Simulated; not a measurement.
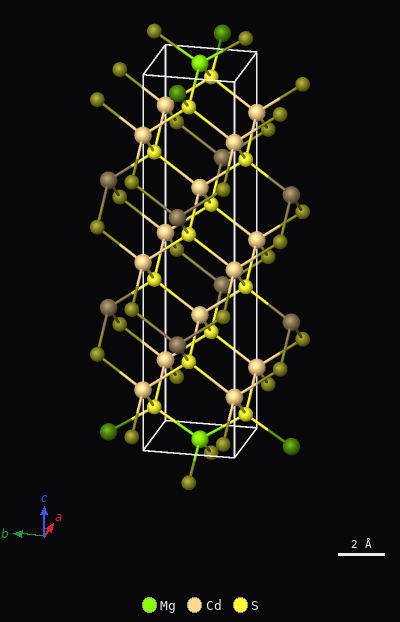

Figure 1. The structure (ball-and-stick view of the cell of the calculation, seen at an oblique angle; neighbours outside the cell are drawn fainter). An atom can appear more than once, as a periodic image. Near neighbours in the periodic cell (some may lie outside the picture): Mg has 4 S at 2.48 Å; Cd has 4 S at 2.56 to 2.57 Å; S has 2 Cd at 2.57 Å and 2 Mg at 2.48 Å; S has 4 Cd at 2.56 Å.

Band-structure calculation, with input and output: MgCd₅S₆

- system: MgCd₅S₆ (12 atoms in the cell)
- method: DFT PBE, scalar-relativistic, plane waves, PAW, no spin polarisation

The structure was made by a generator, so it may or may not be a known phase.

What the program printed:
```
scf.n_extra_bands = 30 over 73 filled bands (N_el = 146.0): the run solves 103 bands
Engine: dft, aarch64-unknown-linux-gnu
Pseudopotentials: kind: paw
Pseudopotential: Mg, paw, valence charge 10, recommended cutoff 420 eV (normal), Mg.paw
Pseudopotential: Cd, paw, valence charge 20, recommended cutoff 420 eV (normal), Cd.paw
Pseudopotential: S, paw, valence charge 6, recommended cutoff 420 eV (normal), S.paw
Functional definition: PBE
  parameter kappa = 0.804
  parameter beta = 0.06672455060314922
  exchange = pbe_x(kappa = kappa, mu = beta*pi^2/3)
  correlation = pbe_c(beta = beta)
Crystal: 12 atoms, lattice volume = 306.101 Å³
Basis set: ecut = 420 eV, 5939 PW (Γ), exchange–correlation on 60×60×240 points (8 copies of the dense FFT grid, shifted against one another)
Bands: 103, of which v1, the nominal top of the filled ones, is band 73 counted from 1 (72 counted from 0)
Symmetry: 8 space group operations
Space group: P-4m2 (ITA 115), of the structure as read, at distance tolerance 6.7e-5 Å
k-points: 30 of 128
Non-local potential: Mg, projectors of the file, l = 0: 3, l = 1: 2, l = 2: 1
Non-local potential: Cd, projectors of the file, l = 0: 3, l = 1: 2, l = 2: 2, l = 3: 1
Non-local potential: S, projectors of the file, l = 0: 2, l = 1: 2, l = 2: 2
PAW form: soft (Blöchl's): semilocal exchange-correlation on the pseudo side does not see the compensation charge
PAW one-centre angular grid: Mg, 110 points (default); XC on 64 Gauss nodes
PAW one-centre angular grid: Cd, 590 points (default); XC on 64 Gauss nodes
PAW one-centre angular grid: S, 110 points (default); XC on 64 Gauss nodes
Initial density: superposition of atomic densities (neutral atoms: chi_scale 0, normalization atom), corrected by the library's trained network
Initial wavefunctions: pseudopotential atomic-orbital guess
Functional: x = pbe(κ = 0.804, μ = 0.2195149727645171), c = pbe(β = 0.06672455060314922)
SCF iter   1: F=—  HF=-48617.848362 eV  |F-HF|=—  |Δ(HF+E_count)|=         —  Δρ=6.15e-4  dr2=6.47e-3  ethr=1.77e-3  ⟨swp⟩=6.0  Hψ=12043  notcnv=0  defer=216
preconditioner: auto → Resta (q_TF=auto, 2.412 Å⁻¹)  ε∞=3.7  [insulator: Δε(μ)=1.282 eV  Ē_g=12.876 eV  σ=0.020 eV  W_gap=1.00  n_scr=84 (ndim 8)  ℏωp=21.0 eV  f_vac=0.128  D(μ)=0.00/eV (n_scr^D=0)  ε∞_Penn≈3.7]
SCF iter   2: F=—  HF=-48617.850859 eV  |F-HF|=—  |Δ(HF+E_count)|=   2.50e-3  Δρ=3.30e-4  dr2=6.39e-4  ethr=4.43e-6  ⟨swp⟩=2.3  Hψ=4943  notcnv=0  defer=582
SCF iter   3: F=—  HF=-48617.850882 eV  |F-HF|=—  |Δ(HF+E_count)|=   2.31e-5  Δρ=1.33e-4  dr2=7.46e-5  ethr=4.38e-7  ⟨swp⟩=2.0  Hψ=3793  notcnv=0  defer=582
SCF iter   4: F=—  HF=-48617.851781 eV  |F-HF|=—  |Δ(HF+E_count)|=   8.99e-4  Δρ=5.15e-5  dr2=1.19e-5  ethr=5.11e-8  ⟨swp⟩=2.1  Hψ=3933  notcnv=0  defer=582
SCF iter   5: F=—  HF=-48617.851793 eV  |F-HF|=—  |Δ(HF+E_count)|=   1.17e-5  Δρ=1.72e-5  dr2=1.27e-6  ethr=8.14e-9  ⟨swp⟩=2.0  Hψ=3879  notcnv=0  defer=582
SCF iter   6: F=—  HF=-48617.851794 eV  |F-HF|=—  |Δ(HF+E_count)|=   1.17e-6  Δρ=6.44e-6  dr2=1.56e-7  ethr=8.67e-10  ⟨swp⟩=2.0  Hψ=3927  notcnv=0  defer=582
SCF iter   7: F=-48617.851794 eV  HF=-48617.851794 eV  |F-HF|=1.34e-8  |Δ(HF+E_count)|=   2.00e-7  Δρ=1.75e-6  dr2=1.03e-8  ethr=6.85e-11  ⟨swp⟩=16.2  Hψ=22038  notcnv=0
SCF 1 converged in 7 iterations: F = -48617.851794 eV  dr2 = 1.03e-8
  greatest PAW one-centre occupation: 1.000 electrons in one spin orbital (limit 2), on the Cd atom at site 4 (counted from 0), in its partial waves of l = 0
```

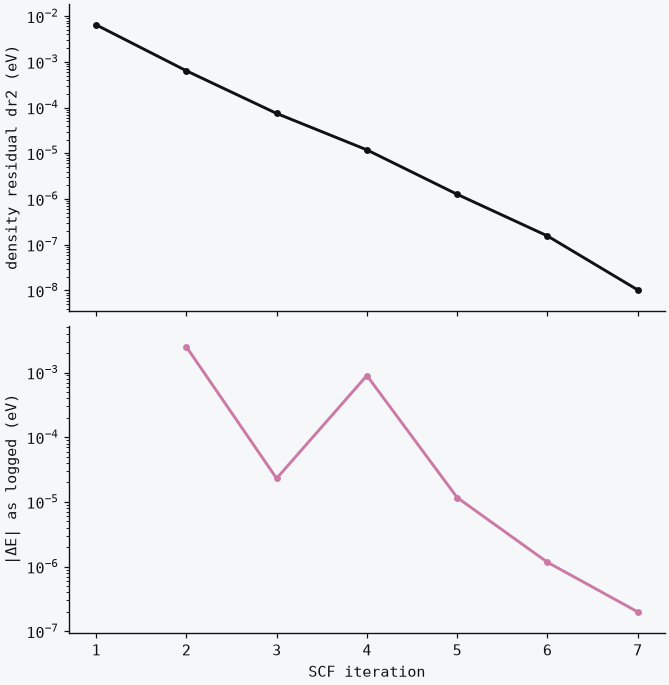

Figure 2. Convergence of the self-consistent field: density residual dr2 and size of the energy change against the SCF iteration. The residual falls at every step.

```
NSCF: frozen V_eff on 93 k-points
NSCF: frozen V_eff on 56 k-points
SCF converged after 7 iterations
Free energy (F): -48617.851794 eV
Harris-Foulkes:  -48617.851794 eV  (|F-HF|=1.34e-8)
Internal energy: -48617.851794 eV  (E = F + TS)
E sigma→0 (E₀):  -48617.851794 eV
Fermi energy:    6.476455 eV
--- Per-component energies (eV) ---
  E_band       = -2989.591516
  E_kinetic    = 3237.922778
  E_local      = -23047.997690  (includes V_loc(G=0)·N_el)
  E_nonlocal   = 434.501253
  E_hartree    = 10407.422170
  E_xc         = -1493.930644
  E_vxc        = -1668.056986  (∫ρ·V_xc dr)
  E_paw        = -24312.329474  (= ΣΔE_a)
  E_vpaw       = -2760.801895  (= ΣTr[D̂ρ^β])
  E_aug_tail   = 0.000075  (compensation charges beyond the density's cutoff)
  E_ewald      = -13843.440263
  E_smearing   = -0.000000  (= −TS)
  E_closure    = -0.000000  (closes the sum)
  Σ components = -48617.851794   (vs F -48617.851794, Δ=0.00e0)
--- Forces (eV/Å), atoms counted from 1 ---
  atom   1  Mg     0.00000000     0.00000000     0.00000000
  atom   2  Cd    -0.00000000     0.00000000     0.00033554
  atom   3  Cd    -0.00000000     0.00000000    -0.00033554
  atom   4  Cd     0.00000000     0.00000000     0.00004759
  atom   5  Cd     0.00000000     0.00000000     0.00000000
  atom   6  Cd    -0.00000000     0.00000000    -0.00004759
  atom   7  S     -0.00000000     0.00000000    -0.00003115
  atom   8  S     -0.00000000     0.00000000     0.00031766
  atom   9  S     -0.00000000     0.00000000    -0.00029416
  atom  10  S      0.00000000     0.00000000     0.00029416
  atom  11  S      0.00000000     0.00000000    -0.00031766
  atom  12  S     -0.00000000     0.00000000     0.00003115
  max |Σ_I F_I| component: 3.08e-27 eV/Å
--- Stress (GPa, compression-positive) ---
       -0.003534       0.000000       0.000000
        0.000000      -0.003534       0.000000
        0.000000       0.000000       0.004083
  P = ⅓ Tr σ = -0.0010 GPa (-0.010 kbar)
--- Band table (eV; the first three rows and the last of 30) ---
  k-point 0: bands = ["-95.3413", "-95.3413", "-95.3287", "-95.3287", "-95.3284", "-68.7274", "-56.4154", "-56.4154", "-56.4117", "-56.4117", "-56.4115", "-56.4115", "-56.4016", "-56.4016", "-56.4016", "-56.4016", "-56.4012", "-56.4012", "-56.3983", "-56.3983", "-56.3979", "-35.4945", "-35.4764", "-35.4764", "-6.1892", "-6.0621", "-6.0261", "-5.8047", "-5.7722", "-5.5114", "-1.6603", "-1.6599", "-1.6599", "-1.6143", "-1.6143", "-1.6030", "-1.5397", "-1.5397", "-1.4948", "-1.4715", "-1.4624", "-1.4624", "-1.3960", "-1.3960", "-1.3836", "-1.3356", "-1.2692", "-1.2673", "-1.2523", "-1.2429", "-1.2256", "-1.2053", "-1.1887", "-1.1704", "-0.9493", "2.1666", "2.7398", "3.0587", "4.0873", "4.0873", "4.2277", "4.4205", "4.4205", "4.5815", "4.5815", "4.5885", "5.2086", "5.2086", "5.4199", "5.4199", "5.7636", "5.8255", "5.8255", "7.1272", "8.5616", "8.8151", "9.5011", "9.8290", "9.8299", "10.2619", "10.3354", "10.5887", "11.5142", "11.5157", "12.4935", "12.4935", "12.5427", "13.1305", "13.1305", "13.3374", "13.3374", "13.9852", "14.3079", "14.8521", "14.8521", "14.9435", "14.9435", "15.0601", "15.0601", "15.3182", "16.0860", "16.5346", "16.5346"]
  k-point 1: bands = ["-95.3413", "-95.3413", "-95.3287", "-95.3287", "-95.3284", "-68.7274", "-56.4154", "-56.4154", "-56.4117", "-56.4117", "-56.4115", "-56.4115", "-56.4016", "-56.4016", "-56.4016", "-56.4016", "-56.4012", "-56.4012", "-56.3983", "-56.3983", "-56.3979", "-35.4945", "-35.4764", "-35.4764", "-6.1704", "-6.1263", "-5.9133", "-5.9098", "-5.7326", "-5.5132", "-1.6651", "-1.6607", "-1.6607", "-1.6120", "-1.6120", "-1.5877", "-1.5428", "-1.5428", "-1.5053", "-1.4713", "-1.4599", "-1.4599", "-1.3968", "-1.3968", "-1.3919", "-1.3404", "-1.2744", "-1.2672", "-1.2523", "-1.2430", "-1.2255", "-1.2053", "-1.1887", "-1.1325", "-0.9702", "2.2638", "2.4823", "3.4205", "3.7883", "4.1169", "4.1169", "4.3005", "4.3005", "4.7900", "4.7900", "4.9845", "4.9845", "5.0927", "5.3918", "5.5819", "5.5819", "5.7695", "5.7695", "7.5641", "7.8694", "9.3921", "9.5772", "9.6557", "9.6616", "10.2759", "10.3992", "10.7813", "10.9261", "12.1339", "12.2775", "12.6113", "12.6113", "12.7758", "12.7758", "13.9066", "13.9066", "14.0586", "14.1214", "14.1214", "14.2480", "14.5144", "15.1222", "15.8418", "15.8418", "16.0637", "16.0637", "16.0860", "16.1877"]
  k-point 2: bands = ["-95.3413", "-95.3413", "-95.3287", "-95.3287", "-95.3284", "-68.7274", "-56.4155", "-56.4154", "-56.4117", "-56.4117", "-56.4115", "-56.4115", "-56.4016", "-56.4016", "-56.4016", "-56.4016", "-56.4013", "-56.4012", "-56.3983", "-56.3983", "-56.3979", "-35.4945", "-35.4765", "-35.4764", "-6.1504", "-6.0335", "-5.9931", "-5.7919", "-5.7663", "-5.5097", "-1.6505", "-1.6484", "-1.6375", "-1.6097", "-1.5948", "-1.5793", "-1.5419", "-1.5212", "-1.5143", "-1.4774", "-1.4707", "-1.4101", "-1.4079", "-1.3835", "-1.3608", "-1.3180", "-1.2630", "-1.2569", "-1.2494", "-1.2471", "-1.2298", "-1.2109", "-1.1977", "-1.1197", "-0.8999", "2.1866", "2.6181", "2.9206", "3.8329", "3.9031", "4.0801", "4.1605", "4.3518", "4.4603", "4.4845", "4.6400", "5.0878", "5.2166", "5.3840", "5.4211", "5.4373", "5.6350", "5.7908", "7.7228", "8.6746", "8.9435", "9.7682", "9.9766", "10.0542", "10.5543", "10.6187", "10.8818", "11.6905", "11.7420", "12.2837", "12.5908", "12.7052", "12.9652", "13.0712", "13.1307", "13.2943", "13.5428", "13.6472", "14.4750", "14.6969", "14.8200", "15.2715", "15.3633", "15.5437", "15.6850", "15.7434", "15.9842", "16.1021"]
  k-point 29: bands = ["-95.3413", "-95.3413", "-95.3287", "-95.3287", "-95.3284", "-68.7274", "-56.4157", "-56.4157", "-56.4119", "-56.4119", "-56.4115", "-56.4115", "-56.4019", "-56.4019", "-56.4018", "-56.4018", "-56.4015", "-56.4015", "-56.3982", "-56.3982", "-56.3979", "-35.4943", "-35.4772", "-35.4772", "-5.7038", "-5.7038", "-5.7017", "-5.7017", "-5.4642", "-5.4642", "-1.4776", "-1.4733", "-1.4695", "-1.4544", "-1.4487", "-1.4484", "-1.4484", "-1.4083", "-1.4083", "-1.3722", "-1.3613", "-1.3482", "-1.3301", "-1.3078", "-1.2565", "-1.2341", "-1.2267", "-1.1930", "-1.1930", "-1.0946", "-1.0946", "-0.8100", "-0.8100", "-0.7287", "-0.7287", "2.0233", "2.1756", "2.1840", "2.2053", "2.2567", "2.6981", "3.6905", "3.8339", "3.8339", "3.8507", "4.0303", "4.0640", "4.0640", "4.0698", "4.0714", "4.1193", "4.1193", "4.1512", "9.6931", "9.6931", "9.8394", "9.8394", "10.1212", "10.3503", "10.3754", "10.7190", "11.1458", "11.2638", "11.2638", "12.1595", "13.1034", "13.1034", "13.7639", "13.8465", "14.6445", "14.7063", "14.7633", "15.0407", "15.4019", "15.4019", "15.7317", "15.7317", "16.4734", "16.5248", "16.5284", "16.6367", "16.7220", "16.9269"]
--- Löwdin populations: 12 sites ---
  site symbol       q [e]
     0     Mg      8.5815
     1     Cd     18.7433
     2     Cd     18.7433
     3     Cd     18.7397
     4     Cd     18.7400
     5     Cd     18.7397
     6      S      7.1765
     7      S      7.0725
     8      S      7.0705
     9      S      7.0705
    10      S      7.0725
    11      S      7.1765
  spilling = 0.007352 (of n_electrons = 146.000000)
```

File populations.tsv:
```
# site	symbol	l	j	q
# orbitals = lowdin
# n_electrons = 146.000000
# spilling = 0.007352
0	Mg	0_2S	-	1.998593
0	Mg	0_3S	-	0.582927
0	Mg	1_2P	-	5.999932
1	Cd	0_4S	-	1.997031
1	Cd	0_5S	-	0.765989
1	Cd	1_4P	-	5.999212
1	Cd	2_4D	-	9.981076
2	Cd	0_4S	-	1.997031
2	Cd	0_5S	-	0.765989
2	Cd	1_4P	-	5.999212
2	Cd	2_4D	-	9.981076
3	Cd	0_4S	-	1.997134
3	Cd	0_5S	-	0.762867
3	Cd	1_4P	-	5.999224
3	Cd	2_4D	-	9.980434
4	Cd	0_4S	-	1.997135
4	Cd	0_5S	-	0.763278
4	Cd	1_4P	-	5.999223
4	Cd	2_4D	-	9.980390
5	Cd	0_4S	-	1.997134
5	Cd	0_5S	-	0.762867
5	Cd	1_4P	-	5.999224
5	Cd	2_4D	-	9.980434
6	S	0_3S	-	1.862922
6	S	1_3P	-	5.313610
7	S	0_3S	-	1.882993
7	S	1_3P	-	5.189528
8	S	0_3S	-	1.883309
8	S	1_3P	-	5.187235
9	S	0_3S	-	1.883309
9	S	1_3P	-	5.187235
10	S	0_3S	-	1.882993
10	S	1_3P	-	5.189528
11	S	0_3S	-	1.862922
11	S	1_3P	-	5.313610
```

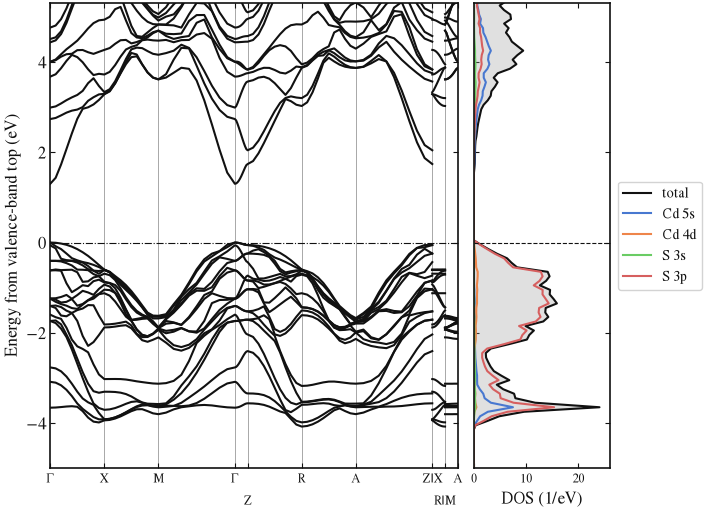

Figure 3. Band structure along Γ–X–M–Γ–Z–R–A–Z|X–R|M–A and density of states (projected on Löwdin-orthogonalised atomic shells), with energies from the valence-band top. There is a gap of 1.30 eV on this path, direct, at Γ.

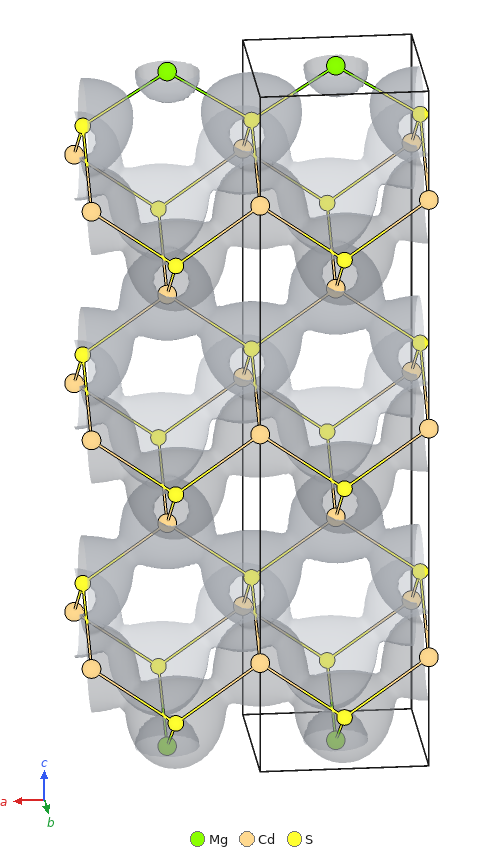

Figure 4. Isosurface of the valence charge density (pseudo) at 0.3 e/Å³ (grey), seen at an oblique angle. Sticks mark near contacts. The outline is the cell set on symmetry axes. At this value the density is joined into sheets; it holds about 85 % of the electrons treated as valence (semicore included). It is pinched off along the Mg–S (2.48 Å) contacts. On the grid the lowest density along these lines, outside the cores, is 0.24 e/Å³ (Mg–S, 2.48 Å) and 0.39 e/Å³ (Cd–S, 2.56 Å). The fields are those of the smooth PAW valence density.

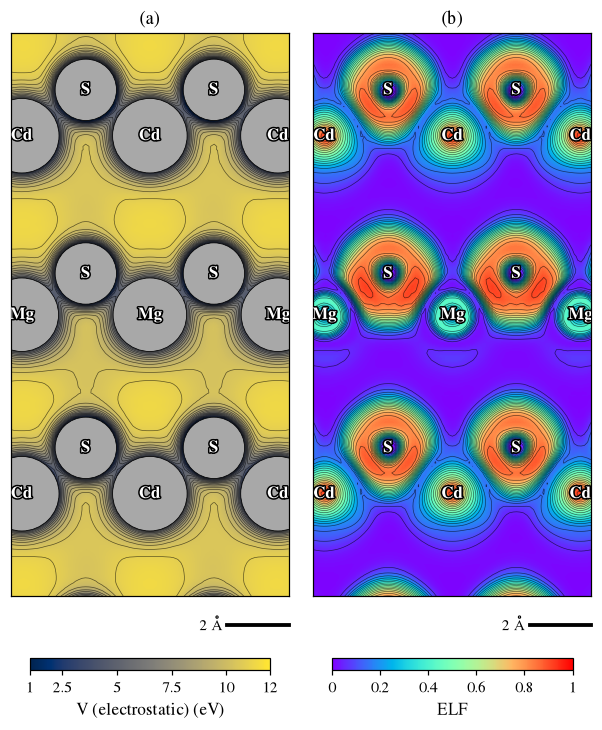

Figure 5. (a) electrostatic potential energy of an electron; (b) electron localisation function on the (100) plane of the conventional cell. Grey discs, where drawn, cover atomic cores. Atoms in the plane: Mg, Cd and S. Mg–S (2.48 Å): the ELF is about 0.85 at the midpoint. Cd–S (2.56 Å): the ELF is about 0.30 at the midpoint. The strong features right at Cd lie inside the PAW spheres (semicore, d or f shells) and say nothing about bonding. Outside the cores the potential energy rises away from the atoms and is highest about 2.5 Å from the nearest atoms; outside the discs it spans about 9 eV, and its zero is arbitrary.

This output came from the following input.

The input:
```yaml
crystal:
  lattice:
    - [4.1680078, 0.0, 0.0]
    - [0.0, 4.1680078, 0.0]
    - [0.0, 0.0, 17.620066]
  atoms:
    - { symbol: Mg, position: [0.5, 0.5, 0.0] }
    - { symbol: Cd, position: [0.0, 0.0, 0.83891] }
    - { symbol: Cd, position: [0.0, 0.0, 0.16109] }
    - { symbol: Cd, position: [0.5, 0.5, 0.330554] }
    - { symbol: Cd, position: [0.0, 0.0, 0.5] }
    - { symbol: Cd, position: [0.5, 0.5, 0.669446] }
    - { symbol: S, position: [0.5, 0.0, 0.076101] }
    - { symbol: S, position: [0.0, 0.5, 0.245854] }
    - { symbol: S, position: [0.5, 0.0, 0.415278] }
    - { symbol: S, position: [0.0, 0.5, 0.584722] }
    - { symbol: S, position: [0.5, 0.0, 0.754146] }
    - { symbol: S, position: [0.0, 0.5, 0.923899] }
basis:
  ecutwfc: 420
kpoints:
  mp_grid: { grid: [8, 8, 2] }
  band_path:
    path:
      - [[0.0, 0.0, 0.0], [0.0, 0.5, 0.0], [0.5, 0.5, 0.0], [0.0, 0.0, 0.0], [0.0, 0.0, 0.5], [0.0, 0.5, 0.5], [0.5, 0.5, 0.5], [0.0, 0.0, 0.5]]
      - [[0.0, 0.5, 0.0], [0.0, 0.5, 0.5]]
      - [[0.5, 0.5, 0.0], [0.5, 0.5, 0.5]]
    npoints: 10
hamiltonian:
  xc: pbe
scf:
  occupations: { method: gaussian, width: 0.02 }
  n_extra_bands: 30
output:
  forces: true
  stress: true
  eigenvalues: true
  populations: true
  dos: { projected: true, de: 0.02, nscf_kmesh: { grid: [12, 12, 3] } }
  bader: false
  write_density: true
  write_potential: true
  elf: true
  volumetric_format: npy
```

Launched with:
```bash
dft run input.yaml --threads 4 --pin off --max-ram 8192MiB --backend cpu --events-out ev --progress --plain --runs-dir out
```

Summary:

| quantity | value |
| --- | --- |
| outcome | converged |
| space group (tolerance 0.01 Å) | P-4m2 (115) |
| electrons treated | 146 |
| free energy | −48617.8518 eV |
| Fermi energy | 6.476 eV |
| gap on the k-point mesh | 1.30 eV |
| gap on the band path | 1.30 eV |
| pressure | 0.00 GPa |
| largest force (length of the vector) | under 0.001 eV/Å |
| hardware | 4 threads of Arm Neoverse V2, 112 GiB of memory available, shared host |
| wall time | 2.3 min (CPU time 8.9 min) |
| peak memory | 2.1 GiB |
